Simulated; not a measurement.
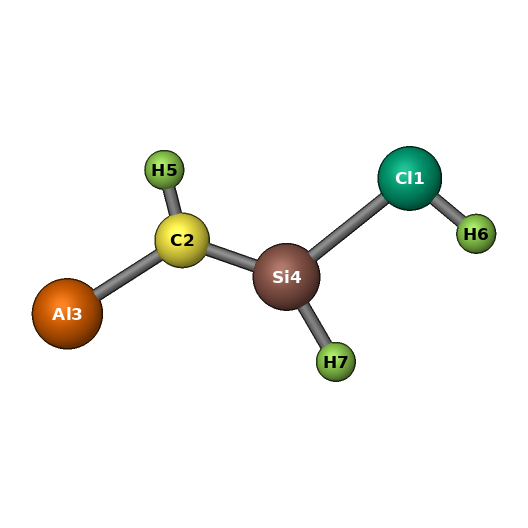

The questions are on Mulliken charges. The species has charge +1 and is a spin singlet. Computed geometry: PBE0-D4/def2-TZVP optimisation. No frequency run is at hand to confirm it as a minimum. Properties computed with RKS PBE0-D4/def2-TZVP.

Question: Which atom carries the highest charge (most positive or least negative)?

Answer: Al3 (0.44 e).

Question: And the lowest?

Answer: C2 (−0.42 e).

Give the Mulliken charges atom by atom.

```
atom  value (e)
 Cl1       0.05
  C2      −0.42
 Al3       0.44
 Si4       0.29
  H5       0.20
  H6       0.31
  H7       0.12
```

Mulliken values depend strongly on the basis set and can even reverse the polarity of a bond.

The PBE0-D4/def2-TZVP run behind this (7 atoms in its input) took 69 s of wall time on 2 threads of Arm Neoverse V2. The host was shared, so the time is rough. The program was a development build.
